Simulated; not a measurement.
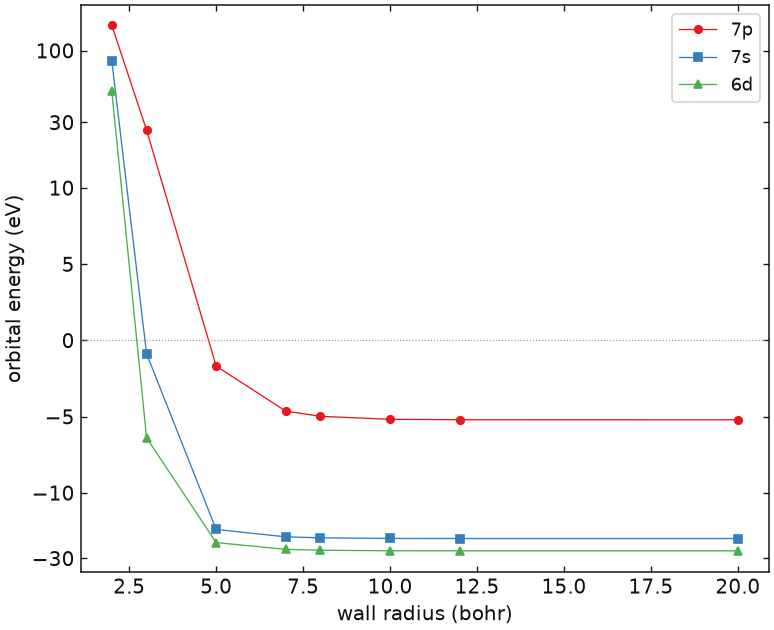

Atomic livermorium (Lv) in the configuration [Rn] 5f14 6d10 7s2 7p4. It is put inside a hard spherical wall of varying radius. Theory: scalar-relativistic Kohn-Sham, PBE, spin-unpolarised, spherical densities, finite nucleus (computed with the in-house radial solver). The plot shows the outer orbital energies, on a scale that is linear within ±10 eV and logarithmic beyond.

**Describe the level shifts under confinement.**

The levels rise as the wall closes in: 7p goes from −5.20 eV at 20 bohr to 153.2 eV at 2 bohr and passes zero between 5 and 3 bohr. No two of the levels drawn cross. The fastest to rise is 7p (by 158.4 eV), the slowest 6d (by 77.1 eV): the wall presses hardest on the most extended orbitals.

Timing: 8 timed runs behind this needed 0.18 to 0.2 s of wall time each (median 0.2 s), on one thread (processor not recorded).
